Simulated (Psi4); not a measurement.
# BHLYP/aug-cc-pVDZ run of BBrF2 (SMILES FB(F)Br)

Aim: the energy change on altering one bond length of BBrF2 at BHLYP/aug-cc-pVDZ, from 2 runs. 

Program for the calculation: Psi4 1.11.

2 further runs of the same task are left out: 2 set aside as unsound or not needed. Runs told in other sessions of the task aren't counted.

## 1. The structure to begin with

BBrF2 has 4 atoms, charge 0, and is taken as a singlet. SMILES: `FB(F)Br`. Geometry: relaxed at PBE0-D4/def2-TZVP.

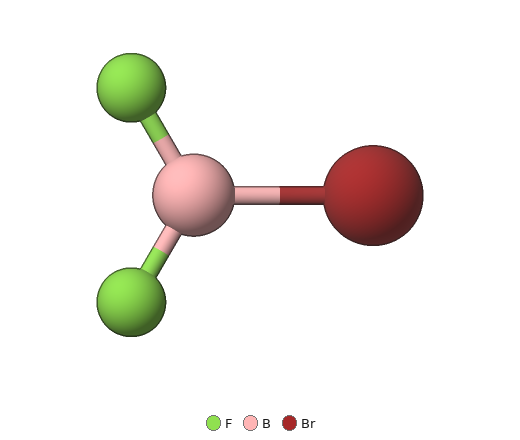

Viewed from a chosen angle; fluorine green, boron pink, bromine red.

## 2. Energy and forces at BHLYP/aug-cc-pVDZ

input.in reads:

```
memory 2.2 GB

molecule molecule1 {
  0 1
  F
  B 1 R2
  F 2 R3 1 A3
  Br 2 R4 1 A4 3 D4

  R2 = 1.309009
  R3 = 1.309017
  A3 = 119.21827
  R4 = 1.902693
  A4 = 120.39094
  D4 = 179.99943
  symmetry c1
  no_reorient
  no_com
}

set {
  puream               true
  e_convergence        1e-09
  d_convergence        1e-08
  scf_type             pk
  dft_radial_points    99
  dft_spherical_points 590
}

result, w = gradient('bhhlyp/aug-cc-pVDZ', return_wfn=True)
oeprop(w, 'LOWDIN_CHARGES', 'MAYER_INDICES', 'DIPOLE')
```

Started as:

```sh
psi4 input.in input.out -n 1
```

input.out:

```text
[...]
  Running in c1 symmetry.
[...]
  Nuclear repulsion =  222.994929387424236
[...]
  Multiplicity = 1
[...]
  Nalpha       = 29
  Nbeta        = 29
[...]
    Number of basis functions: 105
[...]
   @RKS iter   1: -2798.57676986522529   -1.79066e+00   7.15918e-03 DIIS/ADIIS
[...]
   @RKS iter  10: -2798.75259526820719   -2.77396e-11   6.44642e-09 DIIS
[...]
    Orbital Energies [Eh]
    ---------------------
    Doubly Occupied:
       1A   -485.654539     2A    -63.573870     3A    -57.215019
       4A    -57.213553     5A    -57.213120     6A    -25.374742
       7A    -25.374733     8A     -9.177362     9A     -7.275148
      10A     -6.923041    11A     -6.916231    12A     -6.914604
      13A     -2.893102    14A     -2.890868    15A     -2.889451
      16A     -2.883296    17A     -2.883226    18A     -1.442920
      19A     -1.413541    20A     -0.917844    21A     -0.714188
      22A     -0.669626    23A     -0.621904    24A     -0.619394
      25A     -0.561839    26A     -0.551936    27A     -0.473306
      28A     -0.389291    29A     -0.378793
[...]
  @RKS Final Energy: -2798.75259526820719
   => Energetics <=
    Nuclear Repulsion Energy =            222.9949293874242358
    One-Electron Energy =               -4337.3190608391905698
    Two-Electron Energy =                1375.0476899225727720
    DFT Exchange-Correlation Energy =     -59.4761537390133981
    Empirical Dispersion Energy =           0.0000000000000000
    VV10 Nonlocal Energy =                  0.0000000000000000
    Total Energy =                      -2798.7525952682071875
[...]
  -Total Gradient:
     Atom            X                  Y                   Z
    ------   -----------------  -----------------  -----------------
       1        0.000000355141     0.000546413941     0.005562651574
       2       -0.000000965650    -0.006037638920    -0.003547366627
       3        0.000000355136     0.005115885599    -0.002235345488
       4        0.000000251917     0.000383781005     0.000225011389
[...]
 Multipole Moments:
 ------------------------------------------------------------------------------------
     Multipole            Electronic (a.u.)      Nuclear  (a.u.)        Total (a.u.)
 ------------------------------------------------------------------------------------
 L = 1.  Multiply by 2.5417464519 to convert [e a0] to [Debye]
 Dipole X            :          0.0000197           -0.0000241           -0.0000044
 Dipole Y            :          3.3539035           -3.2561802            0.0977233
 Dipole Z            :          1.9669876           -1.9096902            0.0572973
 Magnitude           :                                                    0.1132821
[...]
```

It took 43 s on 1 thread of Intel Xeon 6975P-C (Granite Rapids), shared host; peak memory 1.3 GiB.

## 3. The distorted shape at the same level

input.dat reads:

```
memory 2.2 GB

molecule geom {
  0 1
  F     -1.562769    -2.033286    -0.349591
  B     -1.475059    -0.730126    -0.262491
  F     -2.559539    -0.007166    -0.383971
  Br     1.556010     0.770190     0.276890
  symmetry c1
  no_reorient
  no_com
}

set basis aug-cc-pVDZ
set puream true
set e_convergence 1e-09
set d_convergence 1e-08
set scf_type pk
set dft_radial_points 99
set dft_spherical_points 590

energy_value = gradient("bhhlyp")
```

Started as:

```sh
psi4 -i input.dat -o output.dat -n 1
```

output.dat:

```text
[...]
  Running in c1 symmetry.
[...]
  Nuclear repulsion =  161.028557552821695
[...]
  Multiplicity = 1
[...]
  Nalpha       = 29
  Nbeta        = 29
[...]
    Number of basis functions: 105
[...]
   @RKS iter   1: -2798.21463522420981   -1.93560e+00   8.07732e-03 DIIS/ADIIS
[...]
   @RKS iter  13: -2798.58480508333923   -6.36646e-12   3.31110e-09 DIIS
[...]
    Orbital Energies [Eh]
    ---------------------
    Doubly Occupied:
       1A   -485.617674     2A    -63.534765     3A    -57.177054
       4A    -57.173988     5A    -57.173964     6A    -25.445979
       7A    -25.445976     8A     -9.134808     9A     -7.375450
      10A     -6.882863    11A     -6.871172    12A     -6.871101
      13A     -2.852031    14A     -2.848518    15A     -2.848465
      16A     -2.837869    17A     -2.837869    18A     -1.505755
      19A     -1.476670    20A     -0.820046    21A     -0.776333
      22A     -0.728013    23A     -0.677236    24A     -0.673133
      25A     -0.621612    26A     -0.609176    27A     -0.337066
      28A     -0.327003    29A     -0.326744
[...]
  @RKS Final Energy: -2798.58480508333923
   => Energetics <=
    Nuclear Repulsion Energy =            161.0285575528216953
    One-Electron Energy =               -4213.5526213355815344
    Two-Electron Energy =                1313.3023717613946246
    DFT Exchange-Correlation Energy =     -59.3631130619744454
    Empirical Dispersion Energy =           0.0000000000000000
    VV10 Nonlocal Energy =                  0.0000000000000000
    Total Energy =                      -2798.5848050833392335
[...]
 Multipole Moments:
 ------------------------------------------------------------------------------------
     Multipole            Electronic (a.u.)      Nuclear  (a.u.)        Total (a.u.)
 ------------------------------------------------------------------------------------
 L = 1.  Multiply by 2.5417464519 to convert [e a0] to [Debye]
 Dipole X            :        -20.3081394           18.8675604           -1.4405790
 Dipole Y            :        -10.0520065            9.3389358           -0.7130707
 Dipole Z            :         -3.6137139            3.3573574           -0.2563566
 Magnitude           :                                                    1.6277151
[...]
  -Total Gradient:
     Atom            X                  Y                   Z
    ------   -----------------  -----------------  -----------------
       1       -0.019831051906    -0.021012023358    -0.004164046275
       2        0.011488127912     0.005680616141     0.002043257445
       3       -0.028694594158    -0.003001414906    -0.004470113388
       4        0.037049490161     0.018338748332     0.006593028938
[...]
```

Wall time 34 s (1 thread of Intel Xeon 6975P-C (Granite Rapids), shared host); peak memory 1.2 GiB.

## 4. Outcome

Level: BHLYP/aug-cc-pVDZ.

```
                                                          quantity           value
                                         first shape: total energy  -2798.75260 Eh
                                        first shape: dipole moment          0.29 D
                                          first shape: HOMO energy       -10.31 eV
                                          first shape: LUMO energy         0.15 eV
                                        first shape: HOMO–LUMO gap        10.46 eV
                             first shape: largest force on an atom      0.360 eV/Å
                                     distorted shape: total energy  -2798.58481 Eh
                                    distorted shape: dipole moment          4.14 D
                                      distorted shape: HOMO energy        -8.89 eV
                                      distorted shape: LUMO energy        -4.73 eV
                                    distorted shape: HOMO–LUMO gap         4.16 eV
                         distorted shape: largest force on an atom      2.153 eV/Å
energy change with the B2–Br4 bond stretched from 1.903 to 3.425 Å        4.566 eV
```

In words: With the B2–Br4 bond stretched from 1.903 to 3.425 Å the energy rises by 4.57 eV (441 kJ/mol). The first shape isn't relaxed at this level, so the change isn't measured from a minimum. A restricted reference can't describe the breaking bond well at this length. The largest force (first shape) is 0.36 eV/Å: the shape isn't a stationary point for this species at this level.
